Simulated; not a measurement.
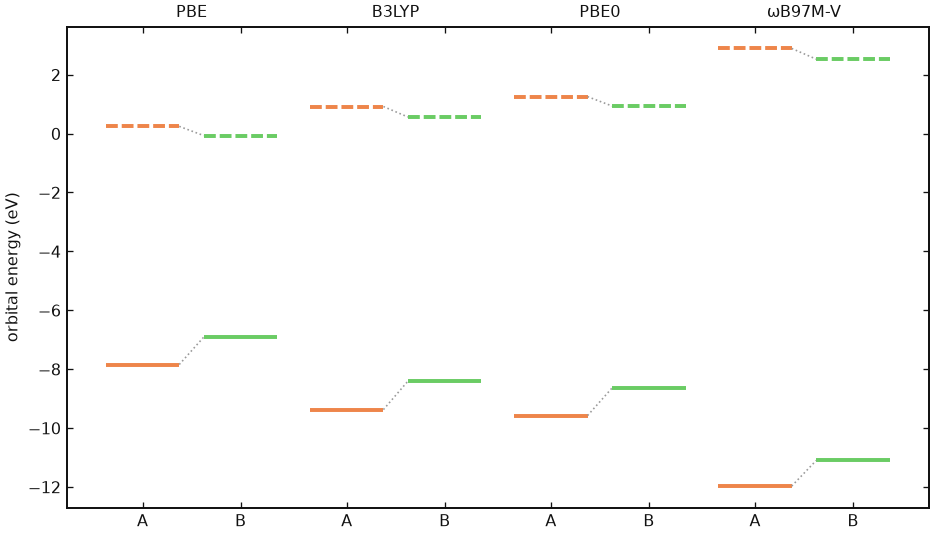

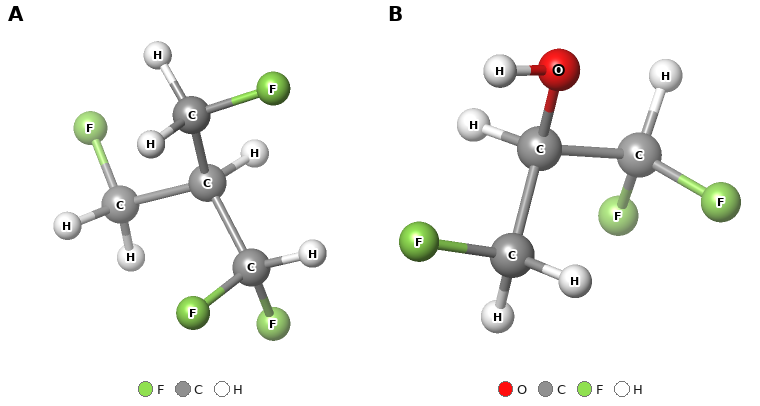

One change: A, C₄H₆F₄ (SMILES FCC(CF)C(F)F), becomes B, C₃H₅F₃O (SMILES O[C@H](CF)C(F)F). CH₂F (bound through C) on C is replaced by OH. HOMO (solid) and LUMO (dashed) computed in def2-TZVPP at PBE0-D4/def2-TZVP geometries, both minima by their frequencies, gas phase. Empty levels above zero depend strongly on the basis.

What does the change do to HOMO and LUMO?

PBE: the HOMO rises by 0.93 eV, the LUMO falls by 0.31 eV, and the separation goes from 8.09 to 6.84 eV. B3LYP: the HOMO rises by 0.97 eV, the LUMO falls by 0.36 eV, and the separation goes from 10.29 to 8.97 eV. PBE0: the HOMO rises by 0.94 eV, the LUMO falls by 0.32 eV, and the separation goes from 10.83 to 9.58 eV. ωB97M-V: the HOMO rises by 0.87 eV, the LUMO falls by 0.36 eV, and the separation goes from 14.86 to 13.63 eV.

Do the functionals agree on the effect?

They agree on the direction for both levels; the HOMO shift lies between 0.87 and 0.97 eV and the LUMO shift between −0.36 and −0.31 eV, while the separations themselves differ by up to 6.8 eV between functionals.

Caveats: one conformer of each flexible molecule.
